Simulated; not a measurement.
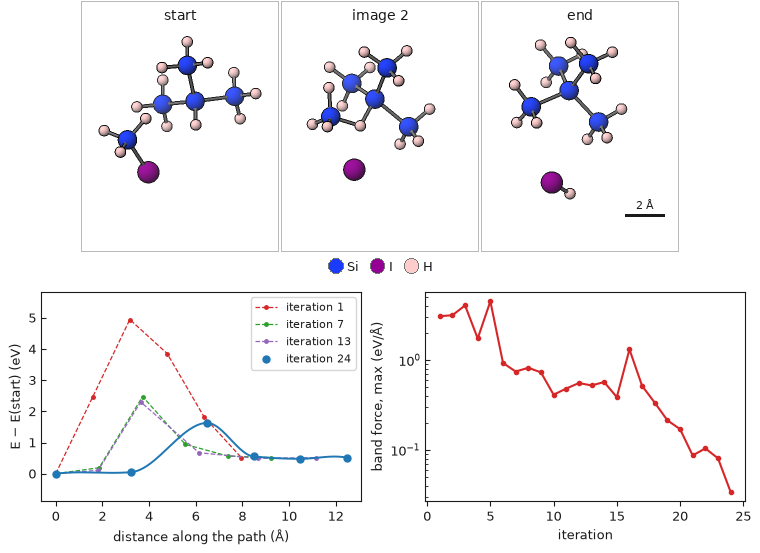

A search for the minimum-energy path of Si₅H₁₃I, made up of SiH₃I and Si4H10 by the nudged elastic band. Images are numbered from 0 (start) to 5 (end). The plot follows the band through its iterations. The picture is a ball-and-stick view, seen from a free direction.

The calculation used RKS PBE-D4/def2-SVP.

Input
```yaml
crystal:
  periodic: [false, false, false]
  atoms:
    - {symbol: Si, position_ang: [1.211706, -3.169158, 1.122634]}
    - {symbol: I, position_ang: [2.790746, -2.601868, -0.648601]}
    - {symbol: H, position_ang: [1.471277, 0.497445, 0.419737]}
    - {symbol: Si, position_ang: [0.139588, 0.910397, -0.107718]}
    - {symbol: Si, position_ang: [0.329041, 3.004790, -1.128585]}
    - {symbol: Si, position_ang: [-1.388930, 1.052780, 1.655124]}
    - {symbol: Si, position_ang: [-0.643962, -0.633989, -1.678133]}
    - {symbol: H, position_ang: [0.559721, -1.921654, 1.582969]}
    - {symbol: H, position_ang: [0.209314, -4.109787, 0.573285]}
    - {symbol: H, position_ang: [1.966868, -3.798764, 2.230271]}
    - {symbol: H, position_ang: [-1.000781, 3.418549, -1.652578]}
    - {symbol: H, position_ang: [1.291348, 2.954074, -2.262103]}
    - {symbol: H, position_ang: [0.793368, 4.027284, -0.152482]}
    - {symbol: H, position_ang: [-1.567254, -0.270045, 2.313881]}
    - {symbol: H, position_ang: [-0.930388, 2.032340, 2.677003]}
    - {symbol: H, position_ang: [-2.707763, 1.497831, 1.129021]}
    - {symbol: H, position_ang: [0.268349, -0.737518, -2.846489]}
    - {symbol: H, position_ang: [-0.815631, -1.983488, -1.074211]}
    - {symbol: H, position_ang: [-1.976817, -0.169321, -2.153027]}
basis:
  gaussian: {orbitals: def2-SVP}
hamiltonian: {xc: pbe, dispersion: d4}
neb:
  images: 4
  climbing: true
  max_iterations: 25
  initial_path: idpp
  final_atoms:
    - {symbol: Si, position_ang: [0.657055, -1.881163, 0.880675]}
    - {symbol: I, position_ang: [4.408728, -0.451997, 0.048907]}
    - {symbol: H, position_ang: [4.744164, 0.521949, -1.188591]}
    - {symbol: Si, position_ang: [-0.480347, -0.009450, 0.068691]}
    - {symbol: Si, position_ang: [0.914670, 1.660730, -0.780313]}
    - {symbol: Si, position_ang: [-1.757595, 0.899564, 1.801646]}
    - {symbol: Si, position_ang: [-1.925360, -0.700059, -1.632970]}
    - {symbol: H, position_ang: [-0.337681, -2.835263, 1.443803]}
    - {symbol: H, position_ang: [1.408605, -2.565166, -0.204254]}
    - {symbol: H, position_ang: [1.606538, -1.503778, 1.962657]}
    - {symbol: H, position_ang: [0.063725, 2.776840, -1.278330]}
    - {symbol: H, position_ang: [1.729153, 1.152012, -1.916347]}
    - {symbol: H, position_ang: [1.823284, 2.191120, 0.269861]}
    - {symbol: H, position_ang: [-2.707556, -0.117362, 2.328728]}
    - {symbol: H, position_ang: [-0.877762, 1.349739, 2.914118]}
    - {symbol: H, position_ang: [-2.535918, 2.068319, 1.309088]}
    - {symbol: H, position_ang: [-1.152479, -1.281971, -2.763680]}
    - {symbol: H, position_ang: [-2.869632, -1.730832, -1.122891]}
    - {symbol: H, position_ang: [-2.711792, 0.456671, -2.140797]}
```

Run as
```bash
dft run in.yaml --threads 4 --pin off --events-out ev --progress --plain --max-ram 41984MiB --backend cuda --devices 0, --max-vram 37GiB
```

Question: How did the profile develop, and is the result final?

Answer: The run is converged, with reservations. The band converged in 24 iterations. The largest component of the band force went from 3.1 to 0.034 eV/Å. The climbing image converged on the top of the path. The largest force component is 0.30 eV/Å at the start and 0.34 eV/Å at the end; unless such forces sit on atoms held in place, that end is no minimum, and the barrier measured from it can be far off. The first iteration put the highest image at 4.95 eV. The energy climbs by 1.63 eV to image 2 and then falls by 1.11 eV, so the end point sits at +0.52 eV.

Limits of the set-up: the start holds two separate molecules, 2.8 Å apart at their closest, whose relative position is a soft coordinate.

The run took about 130 s of wall time on a shared GPU.

Hardware used: one NVIDIA H100 GPU, with 4 threads of AMD EPYC 7R13. The host and GPU were shared with other jobs. The program was a development build.
